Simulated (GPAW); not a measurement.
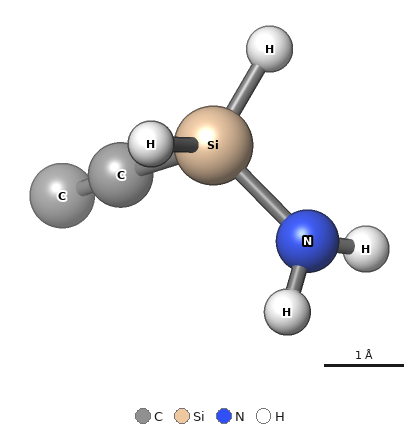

*The input geometry (ball-and-stick view, seen at a tilt).*

# Run report: C2H4NSi, calculation of the molecule and its ions (part 1 of 2)

System: C2H4NSi, multiplicity 2.
Method: PBE/real-space grid, UKS, scalar-relativistic datasets (GPAW 26.7.0).

The geometry comes from this level: GFN2-xTB.

## The program's output
```
__  _  _
 | _ |_)|_||  |
 |__||  | ||/\| - 26.7.0

units:  Angstrom and eV
cores:  1
OpenMP: False

Versions:
  Python: 3.12.14
  ASE:    3.29.0
  Numpy:  2.5.5
  Scipy:  1.18.1
  Libxc:  7.0.0

Input parameters:
  mode=FD(),
  charge=0.0,
  h=0.18,
  maxiter=100,
  occupations=Occupations(name='fermi-dirac', width=0.01, fixmagmom=True),
  symmetry=Symmetry(point_group=False, time_reversal=False),
  xc=XC(name='PBE')

Diagonalizing LCAO Hamiltonian
Converting LCAO to fd mode
        .-------------------------------.
       /|                               |
      / |                               |
     /  |                               |
    /   |                               |
   /    |                               |
  /     |                               |
 *      |                               |
 |      |                               |
 |      |          H                    |
 |      |           Si C C              |
 |      |              H                |
 |      |      H N                      |
 |      |         H                     |
 |      |                               |
 |      .-------------------------------.
 |     /                               /
 |    /                               /
 |   /                               /
 |  /                               /
 | /                               /
 |/                               /
 *-------------------------------*

Atoms  # Å, Bohr magnetons
|   | symbol |        x |        y |        z |    initial magnetic moments |
|---|--------|----------|----------|----------|-----------------------------|
| 0 |      C | 8.419290 | 4.500000 | 7.660490 | ( 0.0000,  0.0000,  0.1250) |
| 1 |      C | 7.600790 | 5.199750 | 7.130330 | ( 0.0000,  0.0000,  0.1250) |
| 2 |     Si | 6.304220 | 6.259450 | 6.284040 | ( 0.0000,  0.0000,  0.1250) |
| 3 |      N | 5.186930 | 5.337090 | 5.357910 | ( 0.0000,  0.0000,  0.1250) |
| 4 |      H | 7.007780 | 7.126010 | 5.339820 | ( 0.0000,  0.0000,  0.1250) |
| 5 |      H | 5.528120 | 6.912800 | 7.336790 | ( 0.0000,  0.0000,  0.1250) |
| 6 |      H | 5.482560 | 4.900740 | 4.500000 | ( 0.0000,  0.0000,  0.1250) |
| 7 |      H | 4.500000 | 4.763920 | 5.819410 | ( 0.0000,  0.0000,  0.1250) |

Unit cell  # Å
| periodic |         x |         y |         z |   lengths |    angles |
|----------|-----------|-----------|-----------|-----------|-----------|
|       no | 12.919290 |  0.000000 |  0.000000 | 12.919290 | 90.000000 |
|       no |  0.000000 | 11.626010 |  0.000000 | 11.626010 | 90.000000 |
|       no |  0.000000 |  0.000000 | 12.160490 | 12.160490 | 90.000000 |

Number of symmetries: 1
Symmetry operations  # r_c * U_cc + t_c -> r_c
|   | kind |            matrix            |
|---|------|------------------------------|
| 0 |  E   |  1, 0, 0,  0, 1, 0,  0, 0, 1 |

BZ-sampling:
  Number of BZ points: 1
  Number of IBZ points: 1

  Monkhorst-Pack size: [1, 1, 1]
  Monkhorst-Pack shift: [0, 0, 0]

K-points  # in reciprocal-cell coordinates
|   |                                coordinates |     weight |
|---|--------------------------------------------|------------|
| 0 | (  0.00000000,   0.00000000,   0.00000000) | 1.00000000 |

Uniform wave function grid shape: (np.int64(71), np.int64(63), np.int64(67))
Spin-components: 2 (collinear spins)
Bands:           18
Projectors:      32
Spin-degeneracy: 1
Datatype:        float64

  Storage: CPU
  Wave functions: 86_311_008 bytes (86_311_008 per core)

Parallelization:
  kpt:    1
  domain: 1
  band:   1

Density:
  Valence electrons: 21.0
  Components: 2
  Grid points: [72 64 68]
  Charge: 0.0  # |e|

Potential:
  Grid points: [72 64 68]

species:
  C:
    name:    Carbon
    Z:       6.0
    valence: 4
    core:    2
    charge:  0.0  # [|e|]
    file:    C.PBE.gz
    compensation charges:
      type: gauss
      rc: 0.20  # [Å]
      lmax: 2
    cutoffs:
      filter: 1.14  # [Å]
      core: 1.14  # [Å]
    projectors
    | kind |    occ | energy [eV] | rcut [Å] |
    |------|--------|-------------|----------|
    |   2s |  2.000 |     -13.751 |    0.635 |
    |   2p |  2.000 |      -5.284 |    0.635 |
    |    s |        |      13.461 |    0.635 |
    |    p |        |      21.927 |    0.635 |
    |    d |        |       0.000 |    0.635 |

    Using partial waves for C as LCAO basis

  Si:
    name:    Silicon
    Z:       14.0
    valence: 4
    core:    10
    charge:  0.0  # [|e|]
    file:    Si.PBE.gz
    compensation charges:
      type: gauss
      rc: 0.33  # [Å]
      lmax: 2
    cutoffs:
      filter: 1.86  # [Å]
      core: 2.06  # [Å]
    projectors
    | kind |    occ | energy [eV] | rcut [Å] |
    |------|--------|-------------|----------|
    |   3s |  2.000 |     -10.812 |    1.058 |
    |   3p |  2.000 |      -4.081 |    1.058 |
    |    s |        |      16.399 |    1.058 |
    |    p |        |      23.130 |    1.058 |
    |    d |        |       0.000 |    1.058 |

    Using partial waves for Si as LCAO basis

  N:
    name:    Nitrogen
    Z:       7.0
    valence: 5
    core:    2
    charge:  0.0  # [|e|]
    file:    N.PBE.gz
    compensation charges:
      type: gauss
      rc: 0.18  # [Å]
      lmax: 2
    cutoffs:
      filter: 1.11  # [Å]
      core: 0.96  # [Å]
    projectors
    | kind |    occ | energy [eV] | rcut [Å] |
    |------|--------|-------------|----------|
    |   2s |  2.000 |     -18.583 |    0.603 |
    |   2p |  3.000 |      -7.089 |    0.529 |
    |    s |        |       8.629 |    0.603 |
    |    p |        |      20.123 |    0.529 |
    |    d |        |       0.000 |    0.577 |

    Using partial waves for N as LCAO basis

  H:
    name:    Hydrogen
    Z:       1.0
    valence: 1
    core:    0
    charge:  0.0  # [|e|]
    file:    H.PBE.gz
    compensation charges:
      type: gauss
      rc: 0.15  # [Å]
      lmax: 2
    cutoffs:
      filter: 0.85  # [Å]
      core: 0.53  # [Å]
    projectors
    | kind |    occ | energy [eV] | rcut [Å] |
    |------|--------|-------------|----------|
    |   1s |  1.000 |      -6.494 |    0.476 |
    |    s |        |      20.717 |    0.476 |
    |    p |        |       0.000 |    0.476 |

    Using partial waves for H as LCAO basis

Reference energy: -11473.282634  # eV

eigensolver:
  PPCG
  Converge bands: occupied
  niter=2

density mixing:
  MSR1-Mixer
  Pratt-step length: 0.05
  Maximum mixing coefficient: 0.75
  Old densities: 10
  SVD Regularization: 0.005
  Good broyden scale: 1.0
  Trust region scale: 1.0
  Backstep threshold: 4.0
  History deletion threshold: 6.0
  Fourier metric: weight=20.0, sigma=0.015

occupation numbers:
  Fixed magnetic moment: 1.000
  Fermi-Dirac:
    width: 0.0100  # eV

FastPoissonSolver using
    Stencil: 6*3+1=19 point O(h^6) finite-difference Laplacian
    FFT axes: []
    FST axes: [np.int64(1), np.int64(2), np.int64(0)]

xc functional:
  name: PBE with 2 nearest neighbor stencil
interpolation: tri-quintic # 5. degree polynomial

Initialization done in: 6.047 s

convergence criteria:
- Maximum [total energy] change in last 3 cyles: 0.0005 eV / valence electron
- Maximum integral of absolute [dens]ity change: 0.0001 electrons / valence electron
- Maximum integral of absolute [eigenst]ate change: 4e-08 eV^2 / valence electron
maximum number of iterations: 100

SCF iterations
|iter     |     time |      energy | eigst |  dens |  magmom |
|---------|----------|-------------|-------|-------|---------|
|iter:   1| 00:00:10 |  -46.074520 | +1.26 |       |  +0.9978|
|iter:   2| 00:00:16 |  -45.082039 | +0.05 | -0.46 |  +0.9979|
|iter:   3| 00:00:22 |  -41.845906 | +0.60 | -0.51 |  +0.9991|
|iter:   4| 00:00:28 |  -41.313156 | +0.46 | -0.82 |  +0.9995|
|iter:   5| 00:00:34 |  -41.273951 | -0.52 | -1.05 |  +0.9997|
|iter:   6| 00:00:40 |  -41.234851 | -0.85 | -1.19 |  +0.9999|
|iter:   7| 00:00:46 |  -41.244732 | -1.44 | -1.58 |  +1.0000|
|iter:   8| 00:00:52 |  -41.253047 | -2.14 | -1.86 |  +1.0000|
|iter:   9| 00:00:59 |  -41.255340 | -2.13 | -2.12 |  +1.0000|
|iter:  10| 00:01:05 |  -41.255825c| -2.77 | -2.46 |  +1.0000|
|iter:  11| 00:01:12 |  -41.255969c| -3.14 | -2.87 |  +1.0000|
|iter:  12| 00:01:19 |  -41.256002c| -3.82 | -3.31 |  +1.0000|
|iter:  13| 00:01:26 |  -41.256016c| -3.99 | -3.56 |  +1.0000|
|iter:  14| 00:01:32 |  -41.256019c| -4.86 | -3.84 |  +1.0000|
|iter:  15| 00:01:39 |  -41.256020c| -4.96 | -4.08c|  +1.0000|
|iter:  16| 00:01:46 |  -41.256020c| -5.87 | -4.41c|  +1.0000|
|iter:  17| 00:01:52 |  -41.256020c| -6.77 | -4.86c|  +1.0000|
|iter:  18| 00:01:58 |  -41.256020c| -7.41c| -5.16c|  +1.0000|

Converged in 18 steps
SCF loop duration: 112.056 s (6.225 s/step)
Energy contributions relative to reference atoms: (reference = -11473.282634)

Energy contributions:
  Kinetic:          47.774770
  Coulomb:         -49.396665
  Zero:              0.559301
  External:          0.000000
  Xc:              -40.193426
  Entropy:          -0.000000
  Spinorbit:         0.000000
  ----------------------------
  Free energy:     -41.256020
  Extrapolated:    -41.256020

dipole moment: (-0.431226, -0.044675, -0.324083)  # |e|*Ang

Total magnetic moment: (0.000000, 0.000000, 1.000000)

Local magnetic moments
|        x |        y |         z |
|----------|----------|-----------|
| 0.000000 | 0.000000 |  0.332294 |  # C    0
| 0.000000 | 0.000000 |  0.034784 |  # C    1
| 0.000000 | 0.000000 |  0.011522 |  # Si   2
| 0.000000 | 0.000000 |  0.031618 |  # N    3
| 0.000000 | 0.000000 |  0.001340 |  # H    4
| 0.000000 | 0.000000 |  0.001299 |  # H    5
| 0.000000 | 0.000000 | -0.000336 |  # H    6
| 0.000000 | 0.000000 | -0.000337 |  # H    7

Fermi levels: -6.347, -6.356
Eigenvalues  # (at kpt = [0.000, 0.000, 0.000])
| band index |      eig [eV] | occ [0-1] |      eig [eV] | occ [0-1] |
|------------|---------------|-----------|---------------|-----------|
|          0 |       -21.785 |     1.000 |       -21.700 |     1.000 |
|        ... |               |           |               |           |
|          3 |       -12.728 |     1.000 |       -12.700 |     1.000 |
|          4 |       -11.128 |     1.000 |       -10.928 |     1.000 |
|          5 |        -9.734 |     1.000 |        -9.589 |     1.000 |
|          6 |        -9.005 |     1.000 |        -8.991 |     1.000 |
|          7 |        -8.614 |     1.000 |        -7.197 |     1.000 |
|          8 |        -7.331 |     1.000 |        -6.860 |     1.000 |
|          9 |        -7.132 |     1.000 |        -6.665 |     1.000 |
|         10 |        -6.822 |     1.000 |        -5.827 |     0.000 |
|         11 |        -1.460 |     0.000 |        -1.265 |     0.000 |
|         12 |        -0.820 |     0.000 |        -0.429 |     0.000 |
|         13 |        -0.319 |     0.000 |        -0.164 |     0.000 |
|         14 |         0.043 |     0.000 |         0.063 |     0.000 |
|         15 |         0.223 |     0.000 |         0.243 |     0.000 |
|         16 |         0.376 |     0.000 |         0.376 |     0.000 |
|         17 |         0.781 |     0.000 |         0.915 |     0.000 |

Gap: 0.838 eV
Transition (v -> c):
  (s=1, k=0, n=9, [0.00, 0.00, 0.00]) -> (s=1, k=0, n=10, [0.00, 0.00, 0.00])
No difference between direct/indirect transitions
vacuum-level: 0.000  # V
neutral       -41.25602 eV
  __  _  _
 | _ |_)|_||  |
 |__||  | ||/\| - 26.7.0
```

Cost: the GPAW run behind this (8 atoms in its input) took 3.8 min on one thread of Intel Xeon at 2.7 GHz. The host was shared with other jobs, which can slow a run.
